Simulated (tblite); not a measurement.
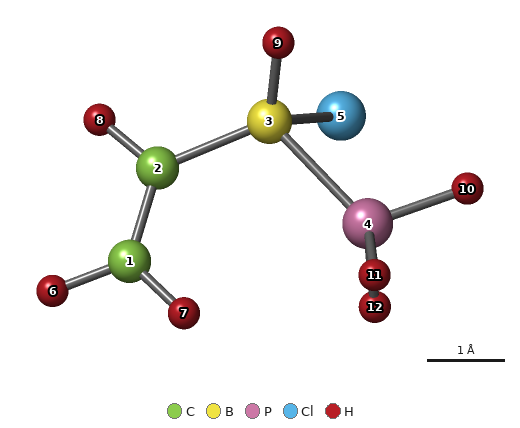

Fig. 1: The input geometry (ball-and-stick view, seen at a tilt; atoms are numbered from 1 in the order of the input).

# Dissociation calculation, with input and output: C₂H₇BClP

- system: C₂H₇BClP
- method: GFN2-xTB, U-SCC (tblite 0.8.0)

The geometry comes from this level: GFN2-xTB.

The input (xtb_job.py)
```python
# GFN2-xTB bond snapping energies
import json
import numpy as np
from tblite.interface import Calculator
from tblite.interface import symbols_to_numbers

symbols = list(map(str, np.loadtxt("start.xyz", skiprows=2, usecols=0, dtype=str, ndmin=1)))
numbers = np.array(symbols_to_numbers(symbols))
positions = np.loadtxt("start.xyz", skiprows=2, usecols=(1, 2, 3), ndmin=2) / 0.5291772

def run(atoms, charge, uhf):
    calculator = Calculator("GFN2-xTB", numbers[atoms], positions[atoms], charge=charge, uhf=uhf)
    calculator.set("verbosity", 0)
    calculator.add("spin-polarization", 1.0)
    return calculator.singlepoint()

wfn = run(list(range(len(numbers))), 0, 0)
a, b = [0, 1, 2, 3, 4, 5, 6, 7, 8, 9, 11], [10]  # atoms on either side of the bond
channels = [[0, 1, 0, 1], [1, 0, -1, 0]]  # charge and unpaired electrons of a, then of b
print(f"whole molecule: E = {wfn.get('energy'):.8f} Eh")
print("fragment a:", " ".join(symbols[i] for i in a), "  fragment b:", " ".join(symbols[i] for i in b))
de = []
for qa, na, qb, nb in channels:
    ea, eb = run(a, qa, na).get("energy"), run(b, qb, nb).get("energy")
    de.append(float(ea + eb - wfn.get("energy")))
    print(f"a({qa:+d}, {na}) + b({qb:+d}, {nb}): E(a) = {ea:.6f}, E(b) = {eb:.6f} Eh, snapping energy {de[-1] * 27.211386:.3f} eV")
out = {k: np.asarray(wfn.get(k)).tolist() for k in ("energy", "gradient", "charges", "dipole", "orbital-energies", "orbital-occupations")}
out.update(symbols=symbols, positions=(positions * 0.529177210903).tolist(), snap=de)
json.dump(out, open("results.json", "w"))
```

File start.xyz
```
12

C     -0.604550    -0.218210     1.724270
C     -0.491490     0.880150     0.993710
B      0.210560     0.965770    -0.422880
P      0.688180    -0.788390    -1.099470
Cl    -1.031630     1.112670    -1.838590
H     -1.090910    -0.243280     2.686940
H     -0.191860    -1.163830     1.383120
H     -0.919130     1.792910     1.393380
H      1.089070     1.746570    -0.560030
H      1.099440    -0.745370    -2.411530
H      1.630150    -1.706850    -0.624580
H     -0.387840    -1.632150    -1.224340
```

Run as:
```bash
python xtb_job.py
```

What the program printed
```
whole molecule: E = -16.13493040 Eh
fragment a: C C B P Cl H H H H H H   fragment b: H
a(+0, 1) + b(+0, 1): E(a) = -15.590847, E(b) = -0.429295 Eh, snapping energy 3.124 eV
a(+1, 0) + b(-1, 0): E(a) = -15.132694, E(b) = -0.610747 Eh, snapping energy 10.653 eV
```

Summary

- outcome: converged
- total energy: −16.134930 hartree
- basis functions: 37
- largest force: 0.013 eV/Å
- HOMO: −10.56 eV
- LUMO: −5.77 eV
- dipole moment: 4.08 D
- hardware: 1 thread of Intel Xeon @ 2.50GHz (Skylake/Cascade Lake), 189 GiB of memory available, shared host
- peak memory: 0.068 GiB

Cost: the tblite run behind this (12 atoms in its input) took 0.41 s of wall time on one thread of Intel Xeon at 2.5 GHz (Skylake/Cascade Lake). The machine was shared, so the time is rough.
